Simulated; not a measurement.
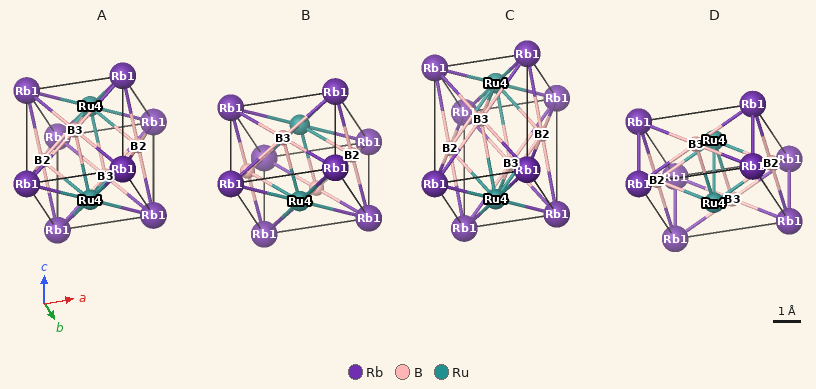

4 geometries from one relaxation of a crystal of RbB2Ru (a generated structure, set up in P4/mmm) (coarse preliminary run), in shuffled order. The picture is a ball-and-stick view of the cell of the calculation, seen from a free direction.

All numbers below come from an electronic-structure code, DFT PBE, scalar-relativistic, plane waves, PAW. Set-up: plane-wave cutoff 420 eV; k-point mesh 6 × 6 × 4; occupations gaussian; smearing width 0.1 eV; no spin polarisation; cell and atoms relaxed; force threshold 0.04 eV/Å; at most 70 steps.

**Order the frames from highest to lowest energy.**

C, A, B, D. They are steps 0, 4, 7, 18, at +2.978 eV per cell of the calculation, +2.064 eV per cell of the calculation, +0.934 eV per cell of the calculation relative to the last. No atom moves by more than 0.005 Å relative to the cell. Cell: a = b 3.717 → 4.586 Å (+23.4 %), c 5.071 → 2.723 Å (−46.3 %). Volume −18.3 %. Some distances before and after: Rb1–Rb1 5.071 → 2.723 Å, Ru4–Ru4 5.071 → 2.723 Å, Rb1–Ru4 2.628 → 3.243 Å, Rb1–B2 3.144 → 2.667 Å. Bond angles that change, for instance: Rb1–B3–Rb1 107.5° → 61.4°, Rb1–B3–Rb1 72.5° → 118.6°. The space group stays P4/mmm (No. 123). After 15 accepted moves (18 points after the start) the energy has fallen by 2.978 eV per cell of the calculation. All forces vanish by symmetry, so only the cell relaxes. Pressure: −6.64 GPa at the start and 0.07 GPa at the end. The line search rejected the trial step at point 11 of the run. The SCF was repeated twice at an unchanged geometry on a basis and grid sized afresh for the cell, which shifted the energy by 94.1 meV per cell of the calculation at most.

Cost: the PBE cell relaxation behind this (4 atoms in its input) needed 40 s of wall time on one thread of Arm Neoverse V2, with a peak memory of 0.35 GiB. The command was `dft run input.yaml --threads 1 --pin off --max-ram 2560MiB --backend cpu --events-out ev --progress --plain --runs-dir out`. The host was shared, so the time is rough. The program was a development build.
